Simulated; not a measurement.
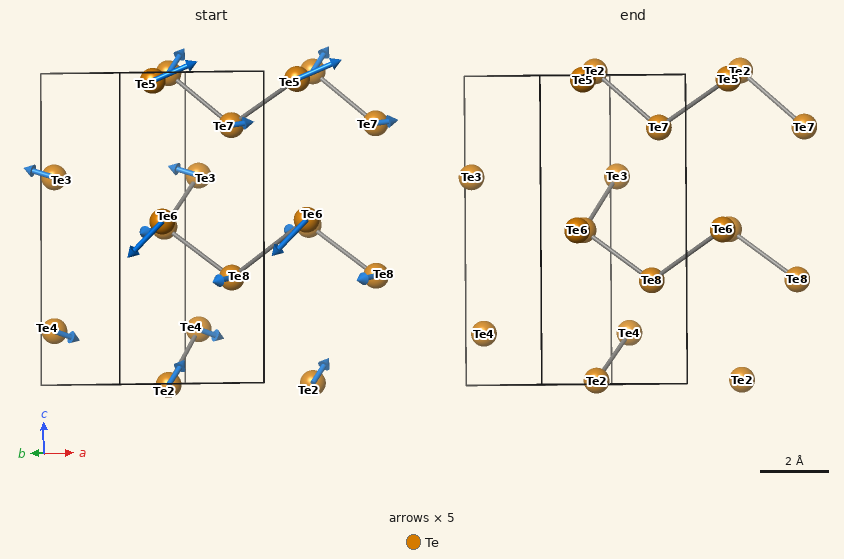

The structure of a crystal of Te (a generated structure, set up in P1) (coarse preliminary run) before (left) and after (right) a relaxation, at one scale. The blue arrows give the displacements (the part carried along by the change of the cell is left out), magnified 5 times.

Style: ball-and-stick. Shown: the cell of the calculation, repeated 2 × 1 × 1 with one cell outlined, from a free direction.

The calculation used DFT PBE, scalar-relativistic, plane waves, PAW. Settings: plane-wave cutoff 420 eV; k-point mesh 6 × 4 × 4; occupations gaussian; smearing width 0.2 eV; no spin polarisation; cell and atoms relaxed; force threshold 0.025 eV/Å; at most 60 steps.

Summarise the run.

The run was cut off at its time limit before the relaxation converged, so the last structure is only a point on the way. A Te atom moves most relative to the cell: 0.31 Å along [−2 1 −1]. The volume changes by +0.6 %, with a 4.447 → 4.503 Å (+1.2 %), b 7.263 → 7.266 Å (0.0 %), c 9.199 → 9.127 Å (−0.8 %), α 89.9° → 90.0°, β 89.3° → 89.9°, γ 91.9° → 90.4°. Some distances before and after: Te–Te 2.559 → 2.872 Å, Te–Te 3.213 → 2.908 Å, Te–Te 2.619 → 2.807 Å, Te–Te 2.669 → 2.810 Å. Bond angles that change, for instance: Te–Te–Te 106.6° → 113.6°, Te–Te–Te 121.3° → 117.0°, Te–Te–Te 117.3° → 114.9°. The space group stays P1 (No. 1). The energy falls by 0.880 eV per cell of the calculation in 2 geometry steps. The largest force component goes from 2.1 to 0.32 eV/Å. The pressure goes from 2.01 to −0.35 GPa.

Cost: the PBE cell relaxation behind this (8 atoms in its input) was stopped at its time limit after 9.1 min of wall time on one thread of Arm Neoverse V1, with a peak memory of 0.98 GiB. Command: `dft run input.yaml --threads 1 --pin off --max-ram 2560MiB --backend cpu --events-out ev --progress --plain --runs-dir out`. The host was shared with other jobs. The program was a development build.
